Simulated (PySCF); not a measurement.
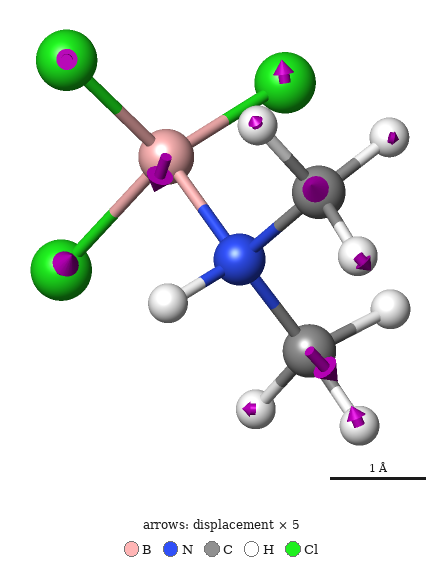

A relaxation of C2H7BCl3N. The starting structure is drawn; purple arrows show the displacements, magnified 5 times. The two geometries are superimposed by the best rigid fit.

The picture is a ball-and-stick view, seen from a free direction.

The start comes from GFN2-xTB. Its atoms were then displaced at random by about 0.03 Å.

The calculation used PBE0-D3(BJ)/def2-SVP geometry optimisation, gas phase (PySCF). 

What happened in the run?

Answer. A C atom moves most after the best rigid fit: 0.11 Å. By element the largest moves are C 0.11 Å, B 0.10 Å, Cl 0.08 Å, H 0.05 Å, N 0.01 Å. Among the contacts that change: B–Cl 2.007 → 1.835 Å, C–N 1.363 → 1.477 Å, C–H 1.158 → 1.098 Å, C–H 1.045 → 1.097 Å. Bond angles that change, for instance: H–C–H 102.5° → 110.7°, N–C–H 117.5° → 109.9°, H–C–H 101.9° → 109.0°. The energy falls by 0.831 eV in 5 geometry steps. The run took 65 s on 1 thread of Arm Neoverse V1, on a shared host.
